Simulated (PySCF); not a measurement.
**AlH2SBr: polarizability calculation**

- system: AlH2SBr
- method: HF/def2-TZVP, RHF (PySCF 2.14.0)

The geometry comes from this level: PBE0-D4/def2-TZVP.

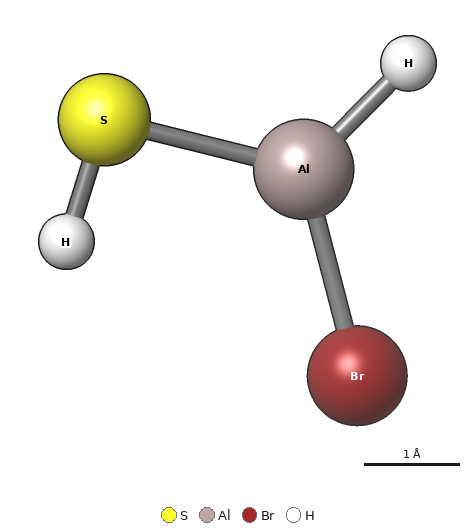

Figure 1. The structure as given in the input (ball-and-stick view, seen on its broad side). Sticks mark near contacts.

Input file (calc.py)
```python
import numpy
from pyscf import gto, scf
from pyscf.prop.polarizability import rhf

mol = gto.M(
    atom='mol.xyz',
    max_memory=1860,
    verbose=3,
    spin=0,
    basis='def2-tzvp',
)

mf = scf.RHF(mol)
mf.conv_tol = 1e-12
mf.kernel()

e_tot = mf.e_tot
print('Final energy', e_tot)
pol = rhf.Polarizability(mf)
alpha = pol.polarizability()
print('isotropic polarizability %.4f bohr^3' % (numpy.trace(alpha) / 3))
alpha_w = pol.polarizability_with_freq(freq=0.0774)
beta = pol.hyper_polarizability()
```

File mol.xyz
```
5
AlBrH2S
S     -1.672800    -0.006500     0.297400
Al     0.491600     0.125600     0.390900
Br     1.687800    -0.358500    -1.456100
H     -1.666700    -0.383200    -0.993500
H      1.210000     0.548800     1.719900
```

Machine: 1 thread of Arm Neoverse V1, 24 GiB of memory available, shared host.

Run as:
```bash
OMP_NUM_THREADS=1 python calc.py
```

What the program printed
```
converged SCF energy = -3213.16884203485
Final energy -3213.1688420348464
isotropic polarizability 59.2885 bohr^3
```

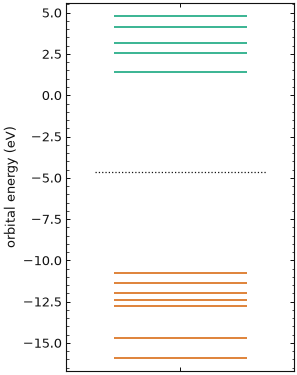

Figure 2. Orbital energies near the frontier; the dotted line parts filled from empty levels, and levels within 0.02 eV of each other stand side by side. Highest filled −10.77 eV, lowest empty 1.43 eV, 12.20 eV apart.

Summary

- outcome: converged
- total energy: −3213.168842 hartree
- basis functions: 134
- HOMO: −10.77 eV
- LUMO: 1.43 eV
- dipole moment: 0.24 D
- wall time: 6.6 min
- peak memory: 0.43 GiB
